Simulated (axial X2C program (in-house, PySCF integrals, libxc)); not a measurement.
**Relativistic diatomic calculation for RuSi⁻**

System: RuSi⁻, single determinant with Ω = 3/2 (not the lowest found).
Method: PBE0, two-component X2C with atomic mean-field Coulomb and Gaunt terms, Ru dyall-acv3z, Si dyall-av3z (cores contracted) (axial X2C program (in-house, PySCF integrals, libxc)).

Input:
```
{"zs": [44, 14], "q": -1, "bas": ["dyall-acv3z", "dyall-av3z"], "levels": ["PBE0", "HF", "PBE50"], "cc": true, "r0": 2.41, "thr": -2.0, "nmax": 90, "npts": 10, "nst": 2, "ntry": 6}
```

The line is the task of a batch: nuclear charges, charge, bases, the levels to run, a first guess of the distance and further settings. This report covers PBE0 with spin-orbit coupling. The log is that of the reference distance 2.127 Å, started from orbitals converged before.

Hardware: 1 thread of Arm Neoverse V1, 24 GiB of memory available, shared host.

Launched within a batch (the task file carries these settings):
```bash
python <driver script> task.json out
```

The program's output:
```
two-component X2C + atomic mean field  PBE0
basis functions 221  fitting functions 1075  grid points 5079
iter        total energy     max residual
   1      -4818.210462293     6.27e-05
   2      -4818.210462300     2.54e-05
   3      -4818.210462303     1.54e-04
   4      -4818.210462314     2.27e-05
   5      -4818.210462314     2.46e-05
   6      -4818.210462316     6.13e-06
converged
one-electron -6961.23552089  Coulomb 2147.41151819  exact exchange -38.18547196  xc functional -117.18051134  nuclear repulsion 153.25489512  atomic mean-field constant -2.27537143
```

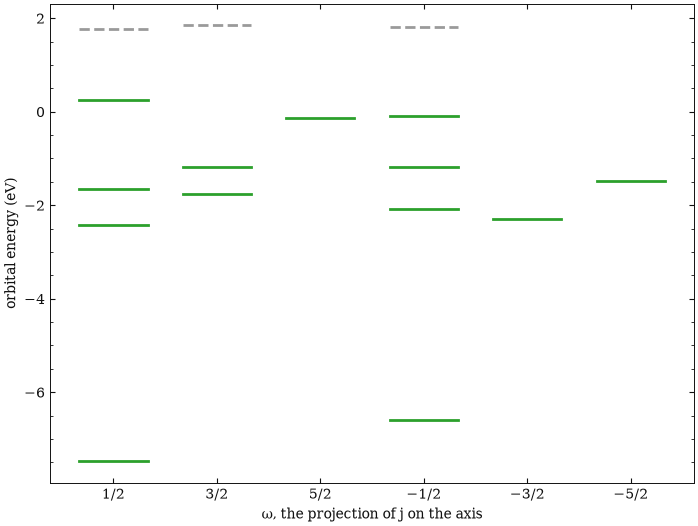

Orbital energies near the frontier at 2.13 Å, filled (solid) and empty (dashed). The highest filled spinor (1/2; 39 % Ru s, 32 % Si p) lies at 0.26 eV, the lowest empty one (1/2; 87 % Ru p, 10 % Ru s) at 1.77 eV. A filled level above zero is held only by the finite basis .

Outcome:

- outcome: not converged in a step after the SCF shown
- wall time: 11 s
- peak memory: 0.87 GiB

Diagnosis:

The SCF whose log is shown converged, but a later step did not. The run therefore gave no full result.
